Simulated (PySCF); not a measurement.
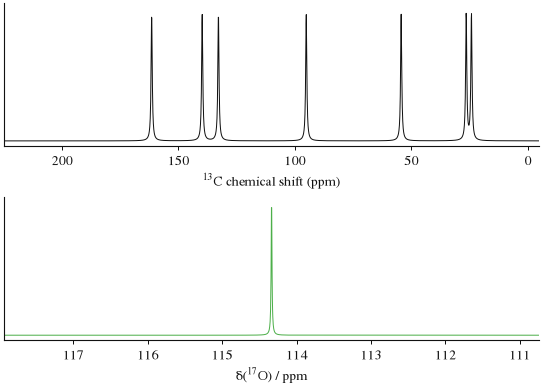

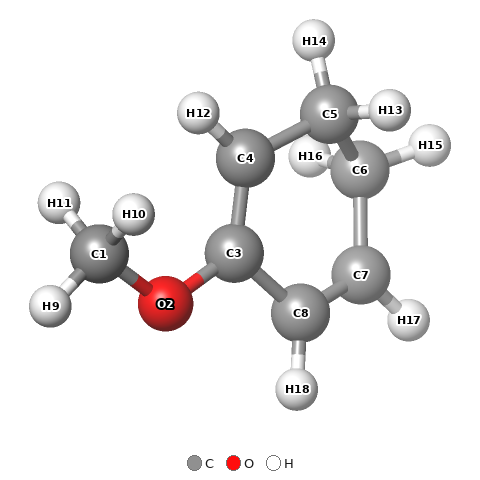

Spectrum and numbered structure of C₇H₁₀O, SMILES COC1=CCCC=C1. GIAO shifts, PBE0/pcSseg-1 (IEF-PCM chloroform) with PySCF, at a PBE0-D3(BJ)/def2-SVP geometry (no frequency check), against TMS for ¹³C and H₂O for ¹⁷O computed at the same level (¹⁷O: a single water molecule, while the usual scale starts at liquid water and gives values some tens of ppm lower). fully decoupled, line heights follow the number of nuclei, widths are arbitrary (no quadrupolar broadening); values of one conformer, averaged over nuclei that symmetry, rotation about single bonds or ring flips exchange, these motions taken as fast; other conformers aren't averaged in.

Question: Which atoms give which ¹³C line?

Answer:
```tsv
δ (ppm)	nuclei	atoms
161.5	1	C3
139.8	1	C7
132.8	1	C8
95.1	1	C4
54.3	1	C1
26.4	1	C6
24.2	1	C5
```

Question: Where does the ¹⁷O line lie?

Answer: At 114.3 ppm (O2).

Cost: the PBE0/pcSseg-1 NMR shielding run behind this (18 atoms in its input) took 23 s (wall time) on one thread of Arm Neoverse V2, with a peak memory of 0.98 GiB. The host was shared with other jobs.
